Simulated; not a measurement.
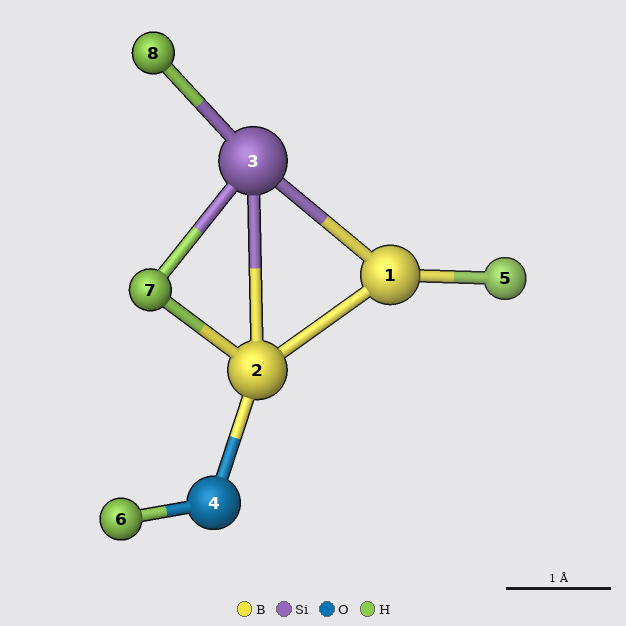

Orthographic view with a scale bar. Computed geometry: PBE0-D4/def2-TZVP optimisation. No frequency run is at hand to confirm it as a minimum.

Write Cartesian coordinates in Å in the frame of the picture: x to the right, y up, z towards the viewer, origin at the mean of the atomic positions.

```xyz
8
B2H4OSi
B    1.31   0.30  -0.43
B    0.02  -0.62  -0.07
Si  -0.02   1.41   0.16
O   -0.41  -1.91  -0.06
H    2.42   0.27  -0.83
H   -1.30  -2.06   0.24
H   -1.02   0.16   0.38
H   -0.99   2.45   0.61
```

The PBE0-D4/def2-TZVP run behind this (8 atoms in its input) took 19 s of wall time on 2 threads of Intel Xeon Platinum 8488C. The host was shared with other jobs. The program was a development build.
